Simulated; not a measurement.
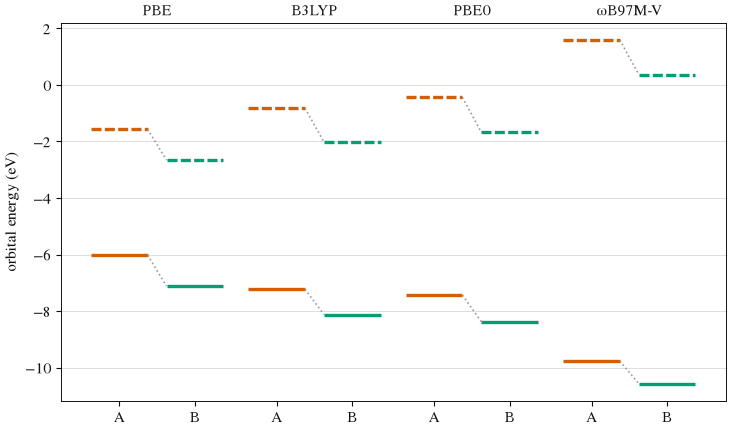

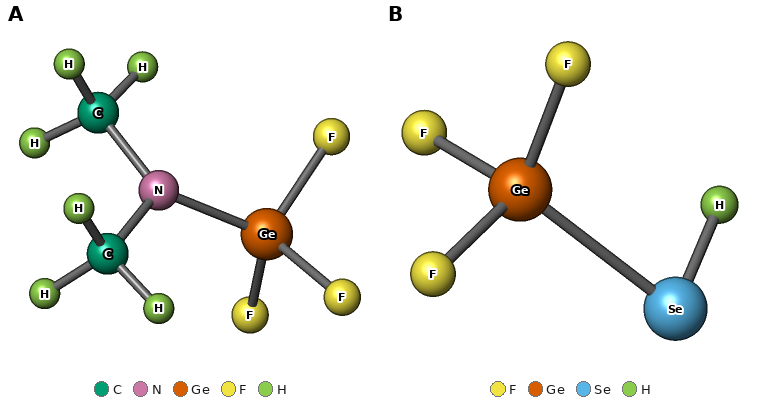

One change: A, C₂H₆F₃GeN (SMILES C[N](C)[Ge]([F])([F])[F]), becomes B, GeHSeF₃ (SMILES [F][Ge]([F])([F])[SeH]). C₂H₆N (bound through N) on Ge is replaced by SeH. HOMO (solid) and LUMO (dashed) computed in def2-TZVPP at PBE0-D4/def2-TZVP geometries, both minima by their frequencies, gas phase. Empty levels above zero depend strongly on the basis.

What does the change do to HOMO and LUMO?

Answer. PBE: the HOMO falls by 1.09 eV, the LUMO falls by 1.09 eV, and the separation goes from 4.45 to 4.46 eV. B3LYP: the HOMO falls by 0.90 eV, the LUMO falls by 1.20 eV, and the separation goes from 6.40 to 6.10 eV. PBE0: the HOMO falls by 0.94 eV, the LUMO falls by 1.24 eV, and the separation goes from 7.00 to 6.69 eV. ωB97M-V: the HOMO falls by 0.80 eV, the LUMO falls by 1.22 eV, and the separation goes from 11.36 to 10.94 eV.

Do the functionals agree on the effect?

Answer. They agree on the direction for both levels; the HOMO shift lies between −1.09 and −0.80 eV and the LUMO shift between −1.24 and −1.09 eV, while the separations themselves differ by up to 6.9 eV between functionals.
